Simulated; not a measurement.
# PtS₂, PtSe₂ and PtTe₂ side by side

PtS₂, PtSe₂ and PtTe₂ in single layers of one structure, each calculated with the PBE functional. They differ in one element alone, S, Se and Te, which stand in one column of the periodic table. Each panel has its zero at its own valence-band top.

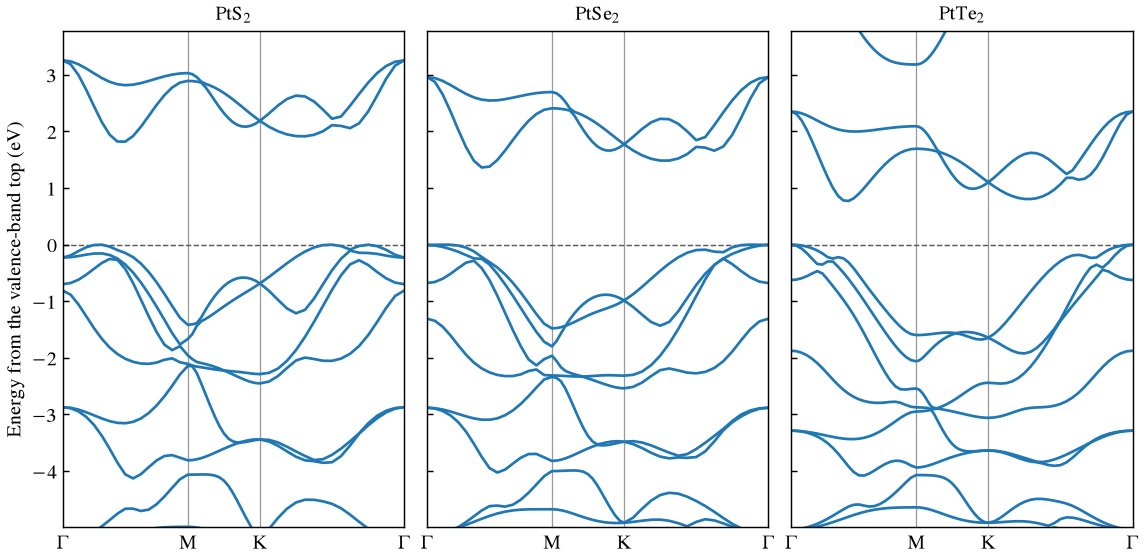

| compound | a (Å) | gap on the path (eV) | kind | valence top | conduction bottom |
| --- | --- | --- | --- | --- | --- |
| PtS₂ | 3.54 | 1.82 | indirect | between K and Γ (about 50 % of the way from K) | between M and Γ (about 50 % of the way from M) |
| PtSe₂ | 3.71 | 1.36 | indirect | between Γ and K (about 12 % of the way from Γ) | between Γ and M (about 44 % of the way from Γ) |
| PtTe₂ | 4.02 | 0.77 | indirect | Γ | between Γ and M (about 46 % of the way from Γ) |

From PtS₂ to PtTe₂ the gap falls at each step, from 1.82 to 0.77 eV. All three gaps are indirect on this path. Spin–orbit coupling is left out, which matters most for the heaviest of them.

Measured cost of the runs behind these results (SCF, bands and DOS, 3 atoms, cutoff 420 eV), on shared hosts:

| level | formula | k-mesh | hardware | wall time |
| --- | --- | --- | --- | --- |
| PBE-D3(BJ) | PtS2 | 18×18×1 | 2 threads of Arm Neoverse V2 | 12 s |
| PBE-D3(BJ) | PtSe2 | 12×12×1 | 2 threads of Arm Neoverse V2 | 13 s |
| PBE | Te2Pt | 12×12×1 | 2 threads of Arm Neoverse N1 | 77 s |
